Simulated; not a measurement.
## Frequency calculation, with input and output: PF$_{5}$

- system: PF$_{5}$
- method: HF/STO-3G, RHF

The geometry was optimised with HF/STO-3G.

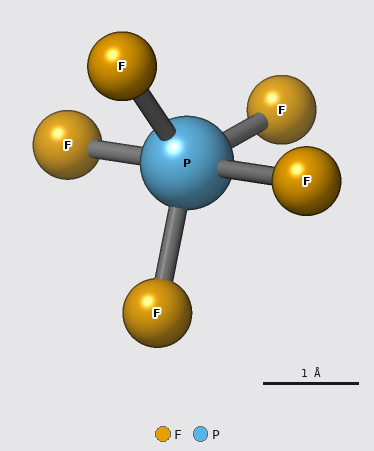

**Figure 1.** The structure as given in the input (ball-and-stick view, seen at a tilt).

## Input file
```yaml
crystal:
  periodic: [false, false, false]
  atoms:
    - {symbol: F, position_ang: [-0.031074, -1.242535, 1.026299]}
    - {symbol: P, position_ang: [0.000001, 0.000002, -0.000001]}
    - {symbol: F, position_ang: [-1.373506, 0.555368, -0.634983]}
    - {symbol: F, position_ang: [0.157980, -1.031003, -1.243443]}
    - {symbol: F, position_ang: [1.404572, 0.687173, -0.391323]}
    - {symbol: F, position_ang: [-0.157973, 1.031005, 1.243440]}
basis:
  gaussian:
    orbitals: STO-3G
total_charge: 0
hamiltonian:
  xc: hf
phonons:
  temperatures:
    t_min: 298.15
    t_max: 298.15
    t_step: 1
```

Run on 1 thread of Arm Neoverse V2, 24 GiB of memory available, shared host.

Launch command:
```bash
dft run in.yaml --threads 1 --pin off --max-ram 3480MiB --events-out events.jsonl --progress --plain --runs-dir runs
```

## Output
```
Functional definition: HF
  name "HF"
  exchange = exact_x
  correlation = 0
507 factors; integrals over basis functions are off by at most 4.2e-6 eV
mean field evaluation 1: about -22496.6684 eV, gradient 4.2e1 eV
mean field evaluation 2: about -22496.7979 eV, gradient 4.2e1 eV
mean field evaluation 4: about -22503.6446 eV, gradient 1.7e0 eV
mean field evaluation 8: about -22503.6604 eV, gradient 1.9e-5 eV
mean field -22503.66039333 eV, -826.9942659261 hartree, gradient 3.1e-5 eV, S^2 0.000000; 0 other end points of the search recorded, 0 dependent functions left out
the calculation of the forces begins
reference -22503.66039333 eV, -826.9942659261 hartree; 30, 30 occupied and 4, 4 virtual orbitals, 507 factors
these checks for a lower state are left out or cut short: stability, starts, cluster_reference, orbital_swaps, neighbouring_geometries, increment
507 factors; integrals over basis functions are off by at most 4.2e-6 eV
mean field -22503.66038876 eV, -826.9942657579 hartree, gradient 1.4e-6 eV, S^2 0.000000; 0 other end points of the search recorded, 0 dependent functions left out
[... from here on the field's lines of each further geometry are left out, up to the last ...]
the calculation of the forces begins
reference -22503.66030908 eV, -826.9942628299 hartree; 30, 30 occupied and 4, 4 virtual orbitals, 507 factors
these checks for a lower state are left out or cut short: stability, starts, cluster_reference, orbital_swaps, neighbouring_geometries, increment
507 factors; integrals over basis functions are off by at most 4.2e-6 eV
mean field -22503.66030816 eV, -826.9942627962 hartree, gradient 1.3e-6 eV, S^2 0.000000; 0 other end points of the search recorded, 0 dependent functions left out
the calculation of the forces begins
reference -22503.66030816 eV, -826.9942627962 hartree; 30, 30 occupied and 4, 4 virtual orbitals, 507 factors
Total energy: -22503.66039333 eV, -826.9942659261 hartree
Atom 0 at    -0.031074    -1.242535     1.026299 Å, force     0.000011    -0.000017     0.000015 eV/Å
Atom 1 at     0.000001     0.000002    -0.000001 Å, force    -0.000009     0.000007    -0.000007 eV/Å
Atom 2 at    -1.373506     0.555368    -0.634983 Å, force    -0.000014     0.000009    -0.000009 eV/Å
Atom 3 at     0.157980    -1.031003    -1.243443 Å, force     0.000005    -0.000047    -0.000058 eV/Å
Atom 4 at     1.404572     0.687173    -0.391323 Å, force     0.000017     0.000001     0.000001 eV/Å
Atom 5 at    -0.157973     1.031005     1.243440 Å, force    -0.000010     0.000048     0.000057 eV/Å
Dipole moment:     0.000001    -0.000000     0.000000 e Å
Vibrations: 140.59 140.60 438.78 438.78 460.05 460.05 498.91 753.45 779.32 1082.09 1082.10 1131.53 cm⁻¹, zero-point energy 0.459129 eV
```

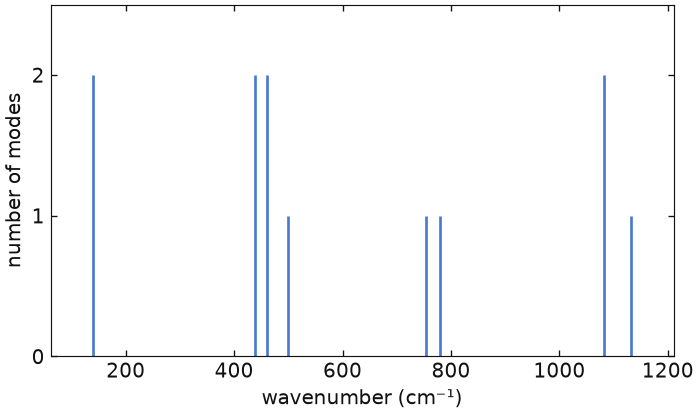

**Figure 2.** Harmonic vibrational wavenumbers from the force constants; neighbouring modes closer than 5 cm⁻¹ are counted in one stick. 12 modes from 141 to 1132 cm⁻¹, none imaginary.

## Results in brief

```tsv
quantity	value
outcome	converged
total energy	−826.994266 hartree
basis functions	34
largest force	0.000 eV/Å
zero-point energy	0.016873 hartree
dipole moment	0.00 D
wavenumbers, lowest and highest	141 and 1132 cm⁻¹
wall time	16 s
peak memory	0.086 GiB
```
